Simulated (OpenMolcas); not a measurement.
# Single-point calculation of P2H4

The run: single-point calculation of P2H4. Method and program: NEVPT2/STO-3G (OpenMolcas 26.06).

A bond length was changed on purpose from its optimised value.

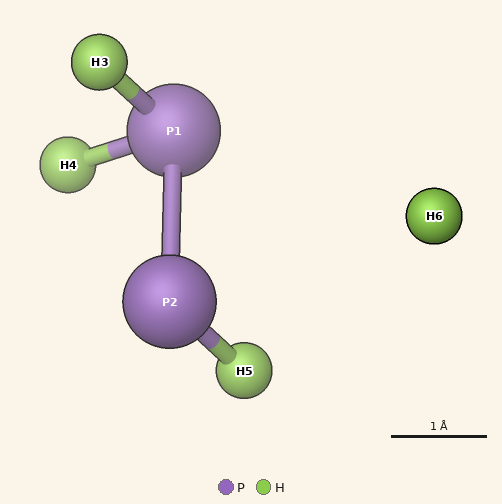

The structure as given in the input (ball-and-stick view, seen at a tilt; atoms are numbered from 1 in the order of the input). Bond lengths as drawn: H–P 1.40 Å and P–P 2.15 Å.

Input
```
&GATEWAY
BasLib
$CurrDir
Coord
6
angstrom
P       -0.517882      -2.239265      -0.758208
P        0.048808      -1.891325       1.290022
H       -1.872802      -2.000085      -0.519118
H       -0.676502      -3.613935      -0.578778
H        1.404488      -2.126515       1.056742
H        0.440080       1.549300       0.844850
Basis
STO-3G
Group
NoSym
&SEWARD
&RASSCF
FileOrb
$CurrDir/step2.RasOrb
Spin
1
Nactel
2 0 0
Inactive
16
Ras2
2
OrbListing
Nothing
OrbAppear
Compact
&CASPT2
SC-NEVPT2
Frozen
10
```

Run as:
```bash
export MOLCAS_MEM=1860
pymolcas step4.inp > step4.log
```

Output
```
--- Start Module: gateway ---

                                              &GATEWAY

                       available to each process: 1.9 GB of memory, 1 thread

 Basis Set     1 Label: P.STO-3G
 Basis set is read from library:.
 basistype.tbl is not found

 Basis Set     2 Label: H.STO-3G
 Basis set is read from library:.
 basistype.tbl is not found

++    Symmetry information:
      ---------------------

                    Character Table for C1

                             E
                    a        1  x, y, xy, Rz, z, xz, Ry, yz, Rx, I
--

++    Basis set information:
      ----------------------

      Basis set label: P.STO-3G.........

      Electronic valence basis set:
      ------------------
      Associated Effective Charge  15.000000 au
      Associated Actual Charge     15.000000 au
      Nuclear Model: Point charge

      Shell  nPrim  nBasis  Cartesian Spherical Contaminant
         s       9       3        X
         p       6       2        X

      Basis set label: H.STO-3G.........

      Electronic valence basis set:
      ------------------
      Associated Effective Charge   1.000000 au
      Associated Actual Charge      1.000000 au
      Nuclear Model: Point charge

      Shell  nPrim  nBasis  Cartesian Spherical Contaminant
         s       3       1        X
--

++    Molecular structure info:
      -------------------------

                    ************************************************
                    **** Cartesian Coordinates / bohr, angstrom ****
                    ************************************************

     Center  Label                x              y              z                     x              y              z
        1      P1              -0.978655      -4.231598      -1.432805             -0.517882      -2.239265      -0.758208
        2      P2               0.092234      -3.574086       2.437788              0.048808      -1.891325       1.290022
        3      H3              -3.539083      -3.779613      -0.980991             -1.872802      -2.000085      -0.519118
        4      H4              -1.278404      -6.829347      -1.093732             -0.676502      -3.613935      -0.578778
        5      H5               2.654098      -4.018531       1.996953              1.404488      -2.126515       1.056742
        6      H6               0.831631       2.927753       1.596535              0.440080       1.549300       0.844850

                    ***************************************
                    *    InterNuclear Distances / bohr    *
                    ***************************************

               1 P1            2 P2            3 H3            4 H4            5 H5            6 H6
    1 P1       0.000000
    2 P2       4.069474        0.000000
    3 H3       2.638980        4.991668        0.000000
    4 H4       2.636878        4.994698        3.797929        0.000000
    5 H5       5.000553        2.637236        6.876097        5.737385        0.000000
    6 H6       7.981875        6.597600        8.410442       10.338800        7.192536        0.000000

                    *******************************************
                    *    InterNuclear Distances / angstrom    *
                    *******************************************

               1 P1            2 P2            3 H3            4 H4            5 H5            6 H6
    1 P1       0.000000
    2 P2       2.153473        0.000000
    3 H3       1.396488        2.641477        0.000000
    4 H4       1.395376        2.643080        2.009777        0.000000
    5 H5       2.646179        1.395565        3.638674        3.036093        0.000000
    6 H6       4.223827        3.491300        4.450614        5.471057        3.806126        0.000000

                    **************************************
                    *    Valence Bond Angles / degree    *
                    **************************************
                          Atom centers                 Phi
                      3 H3       1 P1       4 H4        92.09
--

            Nuclear Potential Energy             86.44838710 au

--- Stop Module: gateway /rc=_RC_ALL_IS_WELL_ ---

--- Start Module: seward ---

                                              &SEWARD

                       available to each process: 1.9 GB of memory, 1 thread

               SEWARD will generate:
                  Multipole Moment integrals up to order  2
                  Kinetic Energy integrals
                  Nuclear Attraction integrals (point charge)
                  One-Electron Hamiltonian integrals
                  Velocity integrals
                  Orbital angular momentum around ( -0.4365  -3.8431   0.4950 )
                  Velocity quadrupole around ( -0.4365  -3.8431   0.4950 )
                  Two-Electron Repulsion integrals

                   Integrals are discarded if absolute value <: 1.00E-14
                   Integral cutoff threshold is set to       <: 1.00E-16

            Nuclear Potential Energy             86.44838710 au

      Basis set specifications :
      Symmetry species         a
      Basis functions           22

--- Stop Module: seward /rc=_RC_ALL_IS_WELL_ ---

--- Start Module: rasscf ---

                                              &RASSCF

                       available to each process: 1.9 GB of memory, 1 thread

      Header of the ONEINT file:
      --------------------------

      OrdInt status: non-squared

      Cartesian coordinates in angstrom:
      -----------------------------------------------------
      No.  Label        X            Y            Z
      -----------------------------------------------------
       1   P1        -0.51788200  -2.23926500  -0.75820800
       2   P2         0.04880800  -1.89132500   1.29002200
       3   H3        -1.87280200  -2.00008500  -0.51911800
       4   H4        -0.67650200  -3.61393500  -0.57877800
       5   H5         1.40448800  -2.12651500   1.05674200
       6   H6         0.44008000   1.54930000   0.84485000
      -----------------------------------------------------
      Nuclear repulsion energy =   86.44838710

++    Wave function specifications:
      -----------------------------

      Number of closed shell electrons          32
      Number of electrons in active shells       2
      Max number of holes in RAS1 space          0
      Max nr of electrons in RAS3 space          0
      Number of inactive orbitals               16
      Number of active orbitals                  2
      Number of secondary orbitals               4
      Spin quantum number                      0.0
      State symmetry                             1
--

++    Orbital specifications:
      -----------------------

      Symmetry species                           1
                                                 a
      Frozen orbitals                            0
      Inactive orbitals                         16
      Active orbitals                            2
      RAS1 orbitals                              0
      RAS2 orbitals                              2
      RAS3 orbitals                              0
      Secondary orbitals                         4
      Deleted orbitals                           0
      Number of basis functions                 22
--

++    CI expansion specifications:
      ----------------------------

      Number of CSFs                             3
      Number of spin combinations                3
      Number of determinants                     4
      Number of root(s) required                 1
      Root chosen for geometry opt.              1
      CI root used                               1

      highest root included in the CI            1
      max. size of the explicit Hamiltonian      3
--

++    Optimization specifications:
      ----------------------------

      RASSCF algorithm: Conventional
      Maximum number of macro iterations       200
      Maximum number of SX iterations          100
      Threshold for RASSCF energy            1.000E-08
      Threshold for max MO rotation          1.000E-01
      Threshold for max BLB element          1.000E-04
      Level shift parameter                  5.000E-01
      Make Quasi-Newton update
--

      The MO-coefficients are taken from the file:
      step2.RasOrb
      Title: RASSCF average (pseudo-natural) orbitals

      Total molecular charge    0.00

      ************************************************************************************************************************
      *                                            Wave function control section                                             *
      ************************************************************************************************************************

                                         RASSCF iterations: Energy and convergence statistics
                                         ----------------------------------------------------

          iter iter root      energy       change     param      element    value   shift minimum  type update hh:mm:ss
 Nr of preliminary CI iterations:   1
        1   1    3    1  -676.00324287    0.00E+00  -6.03E-06   16  21 1  6.66E-06   0.32   0.00    SX    NO    0:00:00
        2   1    3    1  -676.00324287   -1.75E-10  -1.68E-06   16  21 1  3.62E-06   0.32   0.00    SX    NO    0:00:00
        3   1    2    1  -676.00324287   -4.35E-11  -1.09E-06   16  21 1  1.95E-06   0.32   0.00    SX    NO    0:00:00
        4   1    2    1  -676.00324287   -1.40E-11  -8.98E-07   16  21 1  1.06E-06   0.32   0.00    SX    NO    0:00:00
      Convergence after  4 iterations
        5   1    2    1  -676.00324287   -6.82E-12  -8.98E-07   16  21 1  5.85E-07   0.32   0.00    SX    NO    0:00:00

      ************************************************************************************************************************
                                                      Wave function printout:
                       occupation of active orbitals, and spin coupling of open shells (u,d: Spin up or down)
      ************************************************************************************************************************

      Note: transformation to natural orbitals
      has been made, which may change the order of the CSFs.

      printout of CI-coefficients larger than  0.05 for root  1
      energy=    -676.003243
      conf/sym  11     Coeff  Weight
             1  20  -0.73968 0.54712
             3  02   0.67296 0.45288

      Natural orbitals and occupation numbers for root  1
      sym 1:   1.094243   0.905757

      ************************************************************************************************************************
      *                                                    Final results                                                     *
      ************************************************************************************************************************

++    Final optimization conditions:
      ------------------------------

      Average CI energy                            -676.00324287
      RASSCF energy for state  1                   -676.00324287
      Super-CI energy                                -0.00000000
      RASSCF energy change                           -0.00000000
      Max change in MO coefficients              -1.346E-06
      Max non-diagonal density matrix element    -8.984E-07
      Maximum BLB matrix element                  5.853E-07
      (orbital pair  16,  21 in symmetry   1)
      Norm of electronic gradient            1.380E-06
--

      Final state energy(ies):
      ------------------------

::    RASSCF root number  1 Total energy:   -676.00324287
      Von Neumann Entropy (Root   1) =  0.99358

      Mulliken population analysis for root number:  1
      -----------------------------------------------

++    Molecular charges:
      ------------------

      Mulliken charges per centre
      ---------------------------

                P1      P2      H3      H4      H5      H6
      Total   14.7857 14.8358  1.1211  1.1198  1.1365  1.0011

      N-E      0.2143  0.1642 -0.1211 -0.1198 -0.1365 -0.0011

      Total electronic charge=   34.000000

      Total            charge=   -0.000000
--

      Expectation values of various properties for root number:  1
      -----------------------------------------------------------

++    Molecular properties:
      ---------------------

      Charge (e):
                      =   -0.0000
      Dipole Moment (debye):
      Origin of the operator (angstrom)=   -0.2310   -2.0337    0.2619
                   X=  4.5528E-02               Y= -3.3406E-01               Z=  1.7121E-01           Total=  3.7813E-01
      Quadrupole Moment (debye*angstrom):
      Origin of the operator (angstrom)=   -0.2310   -2.0337    0.2619
                  XX= -2.5419E+01              XY=  8.0607E-02              XZ=  6.0790E-01              YY= -2.4623E+01
                  YZ= -2.4526E-01              ZZ= -2.8281E+01
      In traceless form (debye*angstrom)
                  XX=  1.0324E+00              XY=  1.2091E-01              XZ=  9.1185E-01              YY=  2.2276E+00
                  YZ= -3.6788E-01              ZZ= -3.2600E+00
--

      Average orbitals are written to the RASORB file
      Natural orbitals for root   1 are written to the RASORB.1 file
      Spin density orbitals for root   1 are written to the SPDORB.1 file

--- Stop Module: rasscf /rc=_RC_ALL_IS_WELL_ ---

--- Start Module: caspt2 ---

                                              &CASPT2

                       available to each process: 1.9 GB of memory, 1 thread

 ###############################################################################
 ###    WARNING: User changed nr of frozen orbitals.                         ###
 ###############################################################################

++    Wave function specifications:
      -----------------------------

      Number of closed shell electrons          12
      Number of electrons in active shells       2
      Max number of holes in RAS1 space          0
      Max number of electrons in RAS3 space      0
      Number of inactive orbitals                6
      Number of active orbitals                  2
      Number of secondary orbitals               4
      Spin quantum number                      0.0
      State symmetry                             1
      Number of CSFs                             3
      Number of CASSCF root(s) available         1
      NEVPT2 state passed to geometry opt.       1
      A file JOBMIX will be created
      This is a CASSCF or RASSCF reference function
--

++    Orbital specifications:
      -----------------------

      Symmetry species                           1
                                                 a
      Frozen orbitals                           10
      Inactive orbitals                          6
      Active orbitals                            2
      Secondary orbitals                         4
      Deleted orbitals                           0
      Number of basis functions                 22
--

++    NEVPT2 specifications:
      ----------------------

      Type of calculation                        SS-NEVPT2
      Internal contraction for energies          partially and strongly contracted
                                                 (PC-NEVPT2 and SC-NEVPT2)
      Denominator threshold for SC-NEVPT2        1.00E-09
      Fock operator                              state-specific
      0th-order Hamiltonian                      DYALL
      IPEA shift                                 0.00
      Real shift                                 0.00
      Imaginary shift                            0.00
      The input orbitals will be transformed to quasi-canonical
--

--------------------------------------------------------------------------------
 Estimated memory requirements:
  POLY3 :                   250070
  RHS:                      250708
  SIGMA :                   250768
  PRPCTL:                        0
 Available workspace:    232491462

++ NEVPT2 computation for group   1

********************************************************************************
 Multi-State initialization phase begins for group   1
--------------------------------------------------------------------------------
********************************************************************************
 Compute H0 matrices for state    1
--------------------------------------------------------------------------------
--------------------------------------------------------------------------------
 H0 matrices have been computed.

********************************************************************************
  NEVPT2 EQUATION SOLUTION
--------------------------------------------------------------------------------

  Total nr of NEVPT2 parameters:
   Before reduction:        1166
   After  reduction:         927

 Variance of |WF0>:       0.1123997260
-----------------------------------------------------------------------------------------------------------------------------

  FINAL PC-NEVPT2 RESULT:

      Reference energy:        -676.0032428724
      E2 (Non-variational):      -0.0603406386
      E2 (Variational):          -0.0603406386
      Total energy:            -676.0635835110
      Residual norm:              0.0000000000
      Reference weight:           0.96722

      Contributions to the PC-NEVPT2 correlation energy
      Active & Virtual Only:         -0.0000002563
      One Inactive Excited:          -0.0027851142
      Two Inactive Excited:          -0.0575552681

  FINAL SC-NEVPT2 RESULT:

      Reference energy:        -676.0032428724
      E2 (Non-variational):      -0.0603310380
      E2 (Variational):          -0.0603310380
      Total energy:            -676.0635739104
      Residual norm:              0.0000000000
      Reference weight:           0.96725

      Contributions to the SC-NEVPT2 correlation energy
      Active & Virtual only:         -0.0000002563
      One Inactive Excited:          -0.0027755762
      Two Inactive Excited:          -0.0575552056

   (Skip denominator check etc. with SC-NEVPT2 wavefunction)

   (Skipping property calculation,
    use PROP keyword to activate)
--

  Total SC-NEVPT2 energies:
::    SC-NEVPT2 Root  1     Total energy:   -676.06357391

  A NEW JOBIPH FILE NAMED 'JOBMIX' IS PREPARED.
********************************************************************************
--- Stop Module: caspt2 /rc=_RC_ALL_IS_WELL_ ---

.##################.
.# Happy landing! #.
.##################.

    Timing: Wall=1.43 User=1.04 System=0.39
```

Results in brief

| quantity | value |
| --- | --- |
| outcome | converged |
| total energy | −676.063574 hartree |
| basis functions | 22 |
| hardware | 1 thread of Arm Neoverse V1, 24 GiB of memory available, shared host |
| wall time | 1.7 s |
| peak memory | 0.37 GiB |
